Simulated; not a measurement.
Molecular dynamics of CH5ClSi (part 1 of 4)

CH5ClSi, computed with RKS B3LYP/def2-SVPD.

It belongs to a series of runs on one base structure; here: dynamics from the start. Figures and captions count atoms from 1; the log counts them from 0 in places.

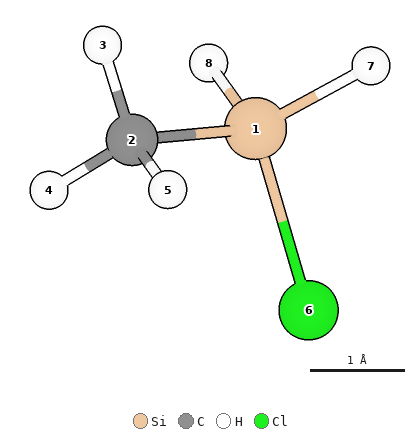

**Figure 1.** The starting structure (ball-and-stick view, seen at a tilt; atoms are numbered from 1 in the order of the input). Bond lengths as drawn: Cl–Si 2.11 Å, C–H 1.10 Å, C–Si 1.87 Å and H–Si 1.49 Å.

## The input
```yaml
crystal:
  periodic: [false, false, false]
  atoms:
    - { symbol: Si, position_ang: [-0.013407, -0.012469, 0.008984] }
    - { symbol: C, position_ang: [0.006319, -0.000562, 1.880969] }
    - { symbol: H, position_ang: [-1.019933, -0.101122, 2.268658] }
    - { symbol: H, position_ang: [0.606136, -0.834098, 2.273136] }
    - { symbol: H, position_ang: [0.428544, 0.939462, 2.26376] }
    - { symbol: Cl, position_ang: [1.957483, 0.149373, -0.712863] }
    - { symbol: H, position_ang: [-0.767538, 1.142734, -0.543508] }
    - { symbol: H, position_ang: [-0.564404, -1.283318, -0.529337] }
basis:
  gaussian: { orbitals: def2-SVPD }
hamiltonian:
  xc: b3lyp
md:
  timestep: 0.25
  n_steps: 300
  ensemble: nvt_langevin
  temperature: 700.0
  initial_velocities: maxwell_boltzmann
  seed: 104411
  friction: 0.001
```

Run on 2 threads of Arm Neoverse V1, 24 GiB of memory available, shared host.

Command:
```bash
dft run input.yaml --threads 2 --pin off --max-ram 3072MiB --backend cpu --events-out ev --progress --plain --runs-dir out
```

## What the program printed
```
Engine: dft, aarch64-unknown-linux-gnu
Functional definition: B3LYP
  parameter a0 = 0.2
  parameter ax = 0.72
  parameter ac = 0.81
  exchange = (1 - a0 - ax)*slater_x + ax*b88_x + a0*exact_x
  correlation = (1 - ac)*vwn_rpa_c + ac*lyp_c
1140 factors; integrals over basis functions are off by at most 2.9e-4 eV
mean field evaluation 1: about -21509.8609 eV, gradient 4.4e1 eV
mean field evaluation 2: about -21507.3788 eV, gradient 5.1e1 eV
mean field evaluation 4: about -21514.5236 eV, gradient 1.5e0 eV
mean field evaluation 8: about -21514.5317 eV, gradient 7.8e-2 eV
mean field -21514.53172336 eV, -790.6444577599 hartree, gradient 1.2e-5 eV, S^2 0.000000; 0 other end points of the search recorded, 0 dependent functions left out
the calculation of the forces begins
reference -21514.53198996 eV, -790.6444675575 hartree; 21, 21 occupied and 90, 90 virtual orbitals, 1140 factors
md step     0: t =     0.00 fs  T =   612.5 K  F+E_penalty+E_count = -21514.53172336 eV  E_kin = 0.633374 eV  (25 SCF iters)
these checks for a lower state are left out or cut short: starts, cluster_reference, orbital_swaps, neighbouring_geometries, increment
1140 factors; integrals over basis functions are off by at most 2.9e-4 eV
mean field evaluation 16: about -21514.5260 eV, gradient 8.7e-1 eV
mean field -21514.52923269 eV, -790.6443662295 hartree, gradient 3.4e-5 eV, S^2 0.000000; 0 other end points of the search recorded, 0 dependent functions left out
the calculation of the forces begins
reference -21514.52949916 eV, -790.6443760222 hartree; 21, 21 occupied and 90, 90 virtual orbitals, 1140 factors
md step     1: t =     0.25 fs  T =   618.6 K  F+E_penalty+E_count = -21514.52923269 eV  E_kin = 0.639681 eV  (24 SCF iters)
[... from here on the SCF iterations and repeated set-up lines of each step are left out, up to the last step ...]
md step     2: t =     0.50 fs  T =   606.5 K  F+E_penalty+E_count = -21514.52163440 eV  E_kin = 0.627133 eV  (24 SCF iters)
md step     3: t =     0.75 fs  T =   592.4 K  F+E_penalty+E_count = -21514.50907081 eV  E_kin = 0.612575 eV  (24 SCF iters)
md step     4: t =     1.00 fs  T =   570.5 K  F+E_penalty+E_count = -21514.49192128 eV  E_kin = 0.589933 eV  (24 SCF iters)
md step     5: t =     1.25 fs  T =   545.0 K  F+E_penalty+E_count = -21514.47109921 eV  E_kin = 0.563604 eV  (24 SCF iters)
md step     6: t =     1.50 fs  T =   519.4 K  F+E_penalty+E_count = -21514.44756353 eV  E_kin = 0.537140 eV  (24 SCF iters)
md step     7: t =     1.75 fs  T =   488.0 K  F+E_penalty+E_count = -21514.42244311 eV  E_kin = 0.504585 eV  (24 SCF iters)
md step     8: t =     2.00 fs  T =   464.6 K  F+E_penalty+E_count = -21514.39683783 eV  E_kin = 0.480439 eV  (24 SCF iters)
md step     9: t =     2.25 fs  T =   446.9 K  F+E_penalty+E_count = -21514.37206703 eV  E_kin = 0.462103 eV  (24 SCF iters)
md step    10: t =     2.50 fs  T =   429.3 K  F+E_penalty+E_count = -21514.34934696 eV  E_kin = 0.443898 eV  (24 SCF iters)
md step    11: t =     2.75 fs  T =   408.7 K  F+E_penalty+E_count = -21514.32938855 eV  E_kin = 0.422582 eV  (24 SCF iters)
md step    12: t =     3.00 fs  T =   396.2 K  F+E_penalty+E_count = -21514.31292594 eV  E_kin = 0.409732 eV  (24 SCF iters)
md step    13: t =     3.25 fs  T =   375.7 K  F+E_penalty+E_count = -21514.30003016 eV  E_kin = 0.388509 eV  (24 SCF iters)
md step    14: t =     3.50 fs  T =   363.2 K  F+E_penalty+E_count = -21514.29066955 eV  E_kin = 0.375527 eV  (24 SCF iters)
md step    15: t =     3.75 fs  T =   349.6 K  F+E_penalty+E_count = -21514.28479942 eV  E_kin = 0.361473 eV  (24 SCF iters)
md step    16: t =     4.00 fs  T =   342.2 K  F+E_penalty+E_count = -21514.28183000 eV  E_kin = 0.353869 eV  (24 SCF iters)
md step    17: t =     4.25 fs  T =   342.9 K  F+E_penalty+E_count = -21514.28099110 eV  E_kin = 0.354625 eV  (24 SCF iters)
md step    18: t =     4.50 fs  T =   347.4 K  F+E_penalty+E_count = -21514.28204119 eV  E_kin = 0.359209 eV  (24 SCF iters)
md step    19: t =     4.75 fs  T =   345.9 K  F+E_penalty+E_count = -21514.28458508 eV  E_kin = 0.357689 eV  (24 SCF iters)
md step    20: t =     5.00 fs  T =   357.9 K  F+E_penalty+E_count = -21514.28768179 eV  E_kin = 0.370095 eV  (26 SCF iters)
md step    21: t =     5.25 fs  T =   364.8 K  F+E_penalty+E_count = -21514.29044498 eV  E_kin = 0.377228 eV  (24 SCF iters)
md step    22: t =     5.50 fs  T =   362.1 K  F+E_penalty+E_count = -21514.29229279 eV  E_kin = 0.374423 eV  (24 SCF iters)
md step    23: t =     5.75 fs  T =   363.9 K  F+E_penalty+E_count = -21514.29265581 eV  E_kin = 0.376336 eV  (24 SCF iters)
md step    24: t =     6.00 fs  T =   365.0 K  F+E_penalty+E_count = -21514.29099457 eV  E_kin = 0.377433 eV  (24 SCF iters)
md step    25: t =     6.25 fs  T =   360.7 K  F+E_penalty+E_count = -21514.28704514 eV  E_kin = 0.372979 eV  (24 SCF iters)
md step    26: t =     6.50 fs  T =   353.6 K  F+E_penalty+E_count = -21514.28095514 eV  E_kin = 0.365658 eV  (24 SCF iters)
md step    27: t =     6.75 fs  T =   344.2 K  F+E_penalty+E_count = -21514.27294425 eV  E_kin = 0.355915 eV  (24 SCF iters)
md step    28: t =     7.00 fs  T =   332.2 K  F+E_penalty+E_count = -21514.26299600 eV  E_kin = 0.343551 eV  (23 SCF iters)
md step    29: t =     7.25 fs  T =   318.3 K  F+E_penalty+E_count = -21514.25124069 eV  E_kin = 0.329190 eV  (24 SCF iters)
md step    30: t =     7.50 fs  T =   305.1 K  F+E_penalty+E_count = -21514.23801160 eV  E_kin = 0.315536 eV  (24 SCF iters)
md step    31: t =     7.75 fs  T =   295.5 K  F+E_penalty+E_count = -21514.22350019 eV  E_kin = 0.305574 eV  (24 SCF iters)
md step    32: t =     8.00 fs  T =   275.3 K  F+E_penalty+E_count = -21514.20824568 eV  E_kin = 0.284726 eV  (23 SCF iters)
md step    33: t =     8.25 fs  T =   261.7 K  F+E_penalty+E_count = -21514.19283701 eV  E_kin = 0.270609 eV  (23 SCF iters)
md step    34: t =     8.50 fs  T =   245.6 K  F+E_penalty+E_count = -21514.17763544 eV  E_kin = 0.253986 eV  (24 SCF iters)
md step    35: t =     8.75 fs  T =   231.3 K  F+E_penalty+E_count = -21514.16270654 eV  E_kin = 0.239154 eV  (24 SCF iters)
md step    36: t =     9.00 fs  T =   212.8 K  F+E_penalty+E_count = -21514.14796791 eV  E_kin = 0.220093 eV  (25 SCF iters)
md step    37: t =     9.25 fs  T =   199.4 K  F+E_penalty+E_count = -21514.13374143 eV  E_kin = 0.206180 eV  (24 SCF iters)
md step    38: t =     9.50 fs  T =   191.2 K  F+E_penalty+E_count = -21514.12034125 eV  E_kin = 0.197750 eV  (25 SCF iters)
md step    39: t =     9.75 fs  T =   180.7 K  F+E_penalty+E_count = -21514.10770035 eV  E_kin = 0.186840 eV  (25 SCF iters)
md step    40: t =    10.00 fs  T =   164.7 K  F+E_penalty+E_count = -21514.09608808 eV  E_kin = 0.170270 eV  (25 SCF iters)
md step    41: t =    10.25 fs  T =   155.8 K  F+E_penalty+E_count = -21514.08613272 eV  E_kin = 0.161099 eV  (23 SCF iters)
md step    42: t =    10.50 fs  T =   147.8 K  F+E_penalty+E_count = -21514.07786550 eV  E_kin = 0.152801 eV  (26 SCF iters)
md step    43: t =    10.75 fs  T =   147.5 K  F+E_penalty+E_count = -21514.07186062 eV  E_kin = 0.152501 eV  (23 SCF iters)
md step    44: t =    11.00 fs  T =   146.4 K  F+E_penalty+E_count = -21514.06876006 eV  E_kin = 0.151375 eV  (22 SCF iters)
md step    45: t =    11.25 fs  T =   149.6 K  F+E_penalty+E_count = -21514.06886413 eV  E_kin = 0.154685 eV  (22 SCF iters)
md step    46: t =    11.50 fs  T =   152.4 K  F+E_penalty+E_count = -21514.07223606 eV  E_kin = 0.157582 eV  (22 SCF iters)
md step    47: t =    11.75 fs  T =   158.0 K  F+E_penalty+E_count = -21514.07878030 eV  E_kin = 0.163410 eV  (23 SCF iters)
md step    48: t =    12.00 fs  T =   168.8 K  F+E_penalty+E_count = -21514.08816796 eV  E_kin = 0.174527 eV  (23 SCF iters)
md step    49: t =    12.25 fs  T =   178.7 K  F+E_penalty+E_count = -21514.09984855 eV  E_kin = 0.184753 eV  (25 SCF iters)
md step    50: t =    12.50 fs  T =   185.7 K  F+E_penalty+E_count = -21514.11373702 eV  E_kin = 0.191986 eV  (24 SCF iters)
md step    51: t =    12.75 fs  T =   199.7 K  F+E_penalty+E_count = -21514.12970420 eV  E_kin = 0.206500 eV  (25 SCF iters)
md step    52: t =    13.00 fs  T =   220.6 K  F+E_penalty+E_count = -21514.14700137 eV  E_kin = 0.228139 eV  (25 SCF iters)
md step    53: t =    13.25 fs  T =   242.2 K  F+E_penalty+E_count = -21514.16503144 eV  E_kin = 0.250478 eV  (25 SCF iters)
md step    54: t =    13.50 fs  T =   259.0 K  F+E_penalty+E_count = -21514.18307566 eV  E_kin = 0.267867 eV  (24 SCF iters)
md step    55: t =    13.75 fs  T =   276.3 K  F+E_penalty+E_count = -21514.20043397 eV  E_kin = 0.285709 eV  (24 SCF iters)
md step    56: t =    14.00 fs  T =   293.3 K  F+E_penalty+E_count = -21514.21663992 eV  E_kin = 0.303344 eV  (24 SCF iters)
md step    57: t =    14.25 fs  T =   308.5 K  F+E_penalty+E_count = -21514.23085758 eV  E_kin = 0.318999 eV  (24 SCF iters)
md step    58: t =    14.50 fs  T =   323.8 K  F+E_penalty+E_count = -21514.24238584 eV  E_kin = 0.334833 eV  (24 SCF iters)
md step    59: t =    14.75 fs  T =   338.5 K  F+E_penalty+E_count = -21514.25081848 eV  E_kin = 0.350019 eV  (24 SCF iters)
md step    60: t =    15.00 fs  T =   343.1 K  F+E_penalty+E_count = -21514.25590419 eV  E_kin = 0.354788 eV  (24 SCF iters)
md step    61: t =    15.25 fs  T =   342.2 K  F+E_penalty+E_count = -21514.25741435 eV  E_kin = 0.353909 eV  (24 SCF iters)
md step    62: t =    15.50 fs  T =   340.1 K  F+E_penalty+E_count = -21514.25544914 eV  E_kin = 0.351676 eV  (24 SCF iters)
md step    63: t =    15.75 fs  T =   340.2 K  F+E_penalty+E_count = -21514.25036061 eV  E_kin = 0.351753 eV  (24 SCF iters)
md step    64: t =    16.00 fs  T =   331.6 K  F+E_penalty+E_count = -21514.24251331 eV  E_kin = 0.342933 eV  (26 SCF iters)
md step    65: t =    16.25 fs  T =   317.3 K  F+E_penalty+E_count = -21514.23285066 eV  E_kin = 0.328146 eV  (25 SCF iters)
md step    66: t =    16.50 fs  T =   308.3 K  F+E_penalty+E_count = -21514.22275908 eV  E_kin = 0.318813 eV  (25 SCF iters)
md step    67: t =    16.75 fs  T =   296.5 K  F+E_penalty+E_count = -21514.21337481 eV  E_kin = 0.306594 eV  (25 SCF iters)
md step    68: t =    17.00 fs  T =   290.1 K  F+E_penalty+E_count = -21514.20543930 eV  E_kin = 0.299959 eV  (25 SCF iters)
md step    69: t =    17.25 fs  T =   287.5 K  F+E_penalty+E_count = -21514.19954472 eV  E_kin = 0.297301 eV  (25 SCF iters)
md step    70: t =    17.50 fs  T =   288.0 K  F+E_penalty+E_count = -21514.19641536 eV  E_kin = 0.297773 eV  (24 SCF iters)
md step    71: t =    17.75 fs  T =   288.1 K  F+E_penalty+E_count = -21514.19651871 eV  E_kin = 0.297893 eV  (25 SCF iters)
md step    72: t =    18.00 fs  T =   295.9 K  F+E_penalty+E_count = -21514.20025064 eV  E_kin = 0.305979 eV  (25 SCF iters)
md step    73: t =    18.25 fs  T =   308.3 K  F+E_penalty+E_count = -21514.20758271 eV  E_kin = 0.318783 eV  (25 SCF iters)
md step    74: t =    18.50 fs  T =   320.1 K  F+E_penalty+E_count = -21514.21800374 eV  E_kin = 0.330976 eV  (25 SCF iters)
md step    75: t =    18.75 fs  T =   345.1 K  F+E_penalty+E_count = -21514.23107288 eV  E_kin = 0.356903 eV  (25 SCF iters)
md step    76: t =    19.00 fs  T =   359.7 K  F+E_penalty+E_count = -21514.24617286 eV  E_kin = 0.371968 eV  (25 SCF iters)
md step    77: t =    19.25 fs  T =   371.7 K  F+E_penalty+E_count = -21514.26254958 eV  E_kin = 0.384328 eV  (25 SCF iters)
md step    78: t =    19.50 fs  T =   391.0 K  F+E_penalty+E_count = -21514.27922899 eV  E_kin = 0.404331 eV  (25 SCF iters)
md step    79: t =    19.75 fs  T =   405.8 K  F+E_penalty+E_count = -21514.29532724 eV  E_kin = 0.419606 eV  (25 SCF iters)
md step    80: t =    20.00 fs  T =   416.1 K  F+E_penalty+E_count = -21514.31048490 eV  E_kin = 0.430232 eV  (25 SCF iters)
md step    81: t =    20.25 fs  T =   429.3 K  F+E_penalty+E_count = -21514.32438408 eV  E_kin = 0.443901 eV  (25 SCF iters)
md step    82: t =    20.50 fs  T =   440.5 K  F+E_penalty+E_count = -21514.33626164 eV  E_kin = 0.455533 eV  (25 SCF iters)
md step    83: t =    20.75 fs  T =   451.7 K  F+E_penalty+E_count = -21514.34570416 eV  E_kin = 0.467121 eV  (25 SCF iters)
md step    84: t =    21.00 fs  T =   461.2 K  F+E_penalty+E_count = -21514.35253199 eV  E_kin = 0.476912 eV  (25 SCF iters)
md step    85: t =    21.25 fs  T =   461.1 K  F+E_penalty+E_count = -21514.35673803 eV  E_kin = 0.476826 eV  (25 SCF iters)
md step    86: t =    21.50 fs  T =   456.1 K  F+E_penalty+E_count = -21514.35857533 eV  E_kin = 0.471680 eV  (24 SCF iters)
md step    87: t =    21.75 fs  T =   453.0 K  F+E_penalty+E_count = -21514.35825195 eV  E_kin = 0.468407 eV  (24 SCF iters)
md step    88: t =    22.00 fs  T =   449.7 K  F+E_penalty+E_count = -21514.35593912 eV  E_kin = 0.465008 eV  (24 SCF iters)
md step    89: t =    22.25 fs  T =   441.9 K  F+E_penalty+E_count = -21514.35154876 eV  E_kin = 0.456911 eV  (24 SCF iters)
md step    90: t =    22.50 fs  T =   431.6 K  F+E_penalty+E_count = -21514.34531410 eV  E_kin = 0.446343 eV  (25 SCF iters)
md step    91: t =    22.75 fs  T =   431.0 K  F+E_penalty+E_count = -21514.33783593 eV  E_kin = 0.445685 eV  (24 SCF iters)
md step    92: t =    23.00 fs  T =   425.7 K  F+E_penalty+E_count = -21514.32930261 eV  E_kin = 0.440176 eV  (24 SCF iters)
md step    93: t =    23.25 fs  T =   414.2 K  F+E_penalty+E_count = -21514.31985878 eV  E_kin = 0.428325 eV  (24 SCF iters)
md step    94: t =    23.50 fs  T =   410.6 K  F+E_penalty+E_count = -21514.30977223 eV  E_kin = 0.424614 eV  (24 SCF iters)
md step    95: t =    23.75 fs  T =   400.0 K  F+E_penalty+E_count = -21514.29933783 eV  E_kin = 0.413583 eV  (24 SCF iters)
md step    96: t =    24.00 fs  T =   402.3 K  F+E_penalty+E_count = -21514.28885873 eV  E_kin = 0.416060 eV  (25 SCF iters)
md step    97: t =    24.25 fs  T =   401.0 K  F+E_penalty+E_count = -21514.27831639 eV  E_kin = 0.414665 eV  (25 SCF iters)
md step    98: t =    24.50 fs  T =   399.4 K  F+E_penalty+E_count = -21514.26800518 eV  E_kin = 0.412982 eV  (25 SCF iters)
md step    99: t =    24.75 fs  T =   388.2 K  F+E_penalty+E_count = -21514.25845067 eV  E_kin = 0.401422 eV  (24 SCF iters)
md step   100: t =    25.00 fs  T =   379.3 K  F+E_penalty+E_count = -21514.25021672 eV  E_kin = 0.392189 eV  (24 SCF iters)
md step   101: t =    25.25 fs  T =   367.1 K  F+E_penalty+E_count = -21514.24344846 eV  E_kin = 0.379623 eV  (24 SCF iters)
md step   102: t =    25.50 fs  T =   363.8 K  F+E_penalty+E_count = -21514.23801918 eV  E_kin = 0.376147 eV  (24 SCF iters)
md step   103: t =    25.75 fs  T =   356.7 K  F+E_penalty+E_count = -21514.23414409 eV  E_kin = 0.368903 eV  (24 SCF iters)
md step   104: t =    26.00 fs  T =   360.5 K  F+E_penalty+E_count = -21514.23235987 eV  E_kin = 0.372743 eV  (24 SCF iters)
md step   105: t =    26.25 fs  T =   375.5 K  F+E_penalty+E_count = -21514.23290196 eV  E_kin = 0.388267 eV  (24 SCF iters)
md step   106: t =    26.50 fs  T =   374.9 K  F+E_penalty+E_count = -21514.23557169 eV  E_kin = 0.387649 eV  (26 SCF iters)
md step   107: t =    26.75 fs  T =   373.5 K  F+E_penalty+E_count = -21514.24020102 eV  E_kin = 0.386233 eV  (24 SCF iters)
md step   108: t =    27.00 fs  T =   380.3 K  F+E_penalty+E_count = -21514.24666584 eV  E_kin = 0.393273 eV  (24 SCF iters)
md step   109: t =    27.25 fs  T =   391.3 K  F+E_penalty+E_count = -21514.25463752 eV  E_kin = 0.404593 eV  (24 SCF iters)
md step   110: t =    27.50 fs  T =   399.9 K  F+E_penalty+E_count = -21514.26350081 eV  E_kin = 0.413530 eV  (24 SCF iters)
md step   111: t =    27.75 fs  T =   411.3 K  F+E_penalty+E_count = -21514.27252043 eV  E_kin = 0.425352 eV  (24 SCF iters)
md step   112: t =    28.00 fs  T =   418.8 K  F+E_penalty+E_count = -21514.28124381 eV  E_kin = 0.433107 eV  (24 SCF iters)
md step   113: t =    28.25 fs  T =   421.6 K  F+E_penalty+E_count = -21514.28909043 eV  E_kin = 0.436002 eV  (24 SCF iters)
md step   114: t =    28.50 fs  T =   431.0 K  F+E_penalty+E_count = -21514.29541581 eV  E_kin = 0.445651 eV  (24 SCF iters)
md step   115: t =    28.75 fs  T =   432.4 K  F+E_penalty+E_count = -21514.29974402 eV  E_kin = 0.447153 eV  (23 SCF iters)
md step   116: t =    29.00 fs  T =   432.1 K  F+E_penalty+E_count = -21514.30147793 eV  E_kin = 0.446870 eV  (23 SCF iters)
md step   117: t =    29.25 fs  T =   428.2 K  F+E_penalty+E_count = -21514.30017046 eV  E_kin = 0.442806 eV  (24 SCF iters)
md step   118: t =    29.50 fs  T =   413.9 K  F+E_penalty+E_count = -21514.29566514 eV  E_kin = 0.428005 eV  (24 SCF iters)
md step   119: t =    29.75 fs  T =   406.9 K  F+E_penalty+E_count = -21514.28783051 eV  E_kin = 0.420770 eV  (24 SCF iters)
md step   120: t =    30.00 fs  T =   397.6 K  F+E_penalty+E_count = -21514.27666649 eV  E_kin = 0.411124 eV  (24 SCF iters)
md step   121: t =    30.25 fs  T =   377.0 K  F+E_penalty+E_count = -21514.26247341 eV  E_kin = 0.389816 eV  (24 SCF iters)
md step   122: t =    30.50 fs  T =   356.6 K  F+E_penalty+E_count = -21514.24560074 eV  E_kin = 0.368759 eV  (24 SCF iters)
md step   123: t =    30.75 fs  T =   330.7 K  F+E_penalty+E_count = -21514.22647741 eV  E_kin = 0.341977 eV  (23 SCF iters)
md step   124: t =    31.00 fs  T =   308.5 K  F+E_penalty+E_count = -21514.20588723 eV  E_kin = 0.318964 eV  (24 SCF iters)
md step   125: t =    31.25 fs  T =   290.2 K  F+E_penalty+E_count = -21514.18491406 eV  E_kin = 0.300071 eV  (25 SCF iters)
md step   126: t =    31.50 fs  T =   273.6 K  F+E_penalty+E_count = -21514.16453912 eV  E_kin = 0.282968 eV  (25 SCF iters)
md step   127: t =    31.75 fs  T =   251.2 K  F+E_penalty+E_count = -21514.14561939 eV  E_kin = 0.259782 eV  (25 SCF iters)
md step   128: t =    32.00 fs  T =   234.8 K  F+E_penalty+E_count = -21514.12898910 eV  E_kin = 0.242846 eV  (26 SCF iters)
md step   129: t =    32.25 fs  T =   221.9 K  F+E_penalty+E_count = -21514.11546132 eV  E_kin = 0.229441 eV  (25 SCF iters)
md step   130: t =    32.50 fs  T =   214.1 K  F+E_penalty+E_count = -21514.10596286 eV  E_kin = 0.221357 eV  (25 SCF iters)
md step   131: t =    32.75 fs  T =   205.8 K  F+E_penalty+E_count = -21514.10110348 eV  E_kin = 0.212798 eV  (25 SCF iters)
md step   132: t =    33.00 fs  T =   202.8 K  F+E_penalty+E_count = -21514.10056768 eV  E_kin = 0.209758 eV  (25 SCF iters)
md step   133: t =    33.25 fs  T =   207.8 K  F+E_penalty+E_count = -21514.10415488 eV  E_kin = 0.214919 eV  (25 SCF iters)
md step   134: t =    33.50 fs  T =   206.2 K  F+E_penalty+E_count = -21514.11175435 eV  E_kin = 0.213272 eV  (25 SCF iters)
md step   135: t =    33.75 fs  T =   220.1 K  F+E_penalty+E_count = -21514.12271618 eV  E_kin = 0.227589 eV  (25 SCF iters)
md step   136: t =    34.00 fs  T =   232.5 K  F+E_penalty+E_count = -21514.13631146 eV  E_kin = 0.240455 eV  (25 SCF iters)
md step   137: t =    34.25 fs  T =   244.8 K  F+E_penalty+E_count = -21514.15151274 eV  E_kin = 0.253109 eV  (25 SCF iters)
md step   138: t =    34.50 fs  T =   258.6 K  F+E_penalty+E_count = -21514.16736908 eV  E_kin = 0.267390 eV  (25 SCF iters)
md step   139: t =    34.75 fs  T =   271.4 K  F+E_penalty+E_count = -21514.18291448 eV  E_kin = 0.280695 eV  (24 SCF iters)
md step   140: t =    35.00 fs  T =   286.7 K  F+E_penalty+E_count = -21514.19739889 eV  E_kin = 0.296490 eV  (24 SCF iters)
md step   141: t =    35.25 fs  T =   298.0 K  F+E_penalty+E_count = -21514.21010723 eV  E_kin = 0.308110 eV  (24 SCF iters)
md step   142: t =    35.50 fs  T =   305.2 K  F+E_penalty+E_count = -21514.22075541 eV  E_kin = 0.315614 eV  (25 SCF iters)
md step   143: t =    35.75 fs  T =   317.9 K  F+E_penalty+E_count = -21514.22924554 eV  E_kin = 0.328770 eV  (25 SCF iters)
md step   144: t =    36.00 fs  T =   324.5 K  F+E_penalty+E_count = -21514.23554304 eV  E_kin = 0.335548 eV  (24 SCF iters)
md step   145: t =    36.25 fs  T =   336.0 K  F+E_penalty+E_count = -21514.23946630 eV  E_kin = 0.347422 eV  (24 SCF iters)
md step   146: t =    36.50 fs  T =   341.4 K  F+E_penalty+E_count = -21514.24073173 eV  E_kin = 0.353004 eV  (24 SCF iters)
```

The B3LYP/def2-SVPD dynamics run behind this (8 atoms in its input) needed 11 min on 2 threads of Arm Neoverse V1. The machine was shared, so the time is rough. The program was a development build.
